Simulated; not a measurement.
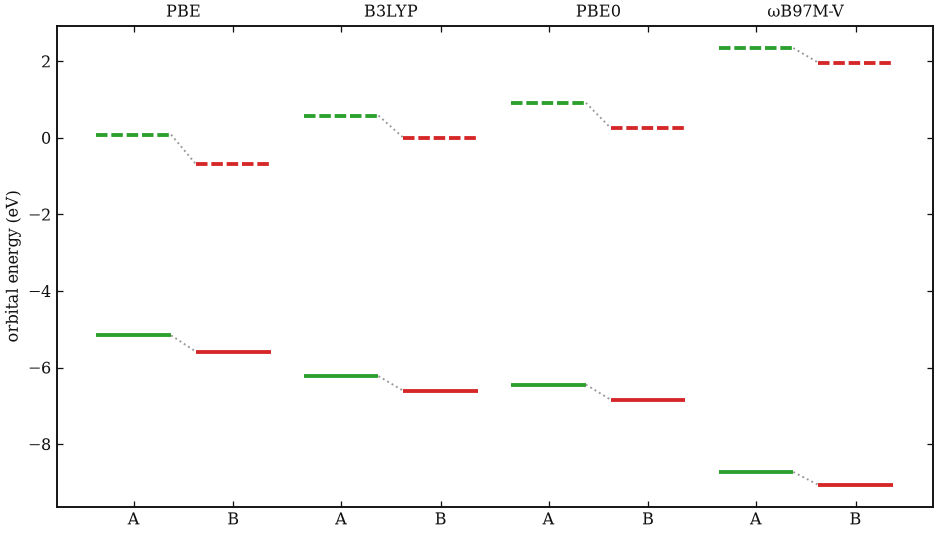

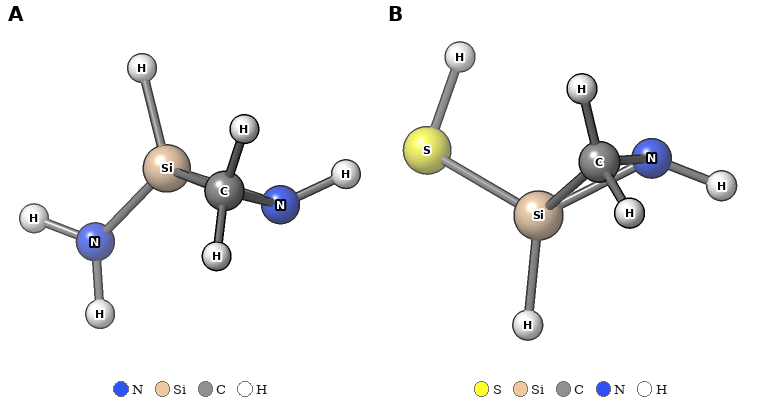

One change: A, CH₆N₂Si (SMILES N[Si@H]1CN1), becomes B, CH₅NSSi (SMILES S[Si@@H]1CN1). NH₂ on Si is replaced by SH. HOMO (solid) and LUMO (dashed) computed in def2-TZVPP at PBE0-D4/def2-TZVP geometries, both minima by their frequencies, gas phase. Empty levels above zero depend strongly on the basis.

Q: What does the change do to HOMO and LUMO?

A: PBE: the HOMO falls by 0.43 eV, the LUMO falls by 0.77 eV, and the separation goes from 5.24 to 4.89 eV. B3LYP: the HOMO falls by 0.38 eV, the LUMO falls by 0.58 eV, and the separation goes from 6.80 to 6.61 eV. PBE0: the HOMO falls by 0.40 eV, the LUMO falls by 0.66 eV, and the separation goes from 7.36 to 7.10 eV. ωB97M-V: the HOMO falls by 0.34 eV, the LUMO falls by 0.38 eV, and the separation goes from 11.07 to 11.03 eV.

Q: Do the functionals agree on the effect?

A: They agree on the direction for both levels; the HOMO shift lies between −0.43 and −0.34 eV and the LUMO shift between −0.77 and −0.38 eV, while the separations themselves differ by up to 6.1 eV between functionals.
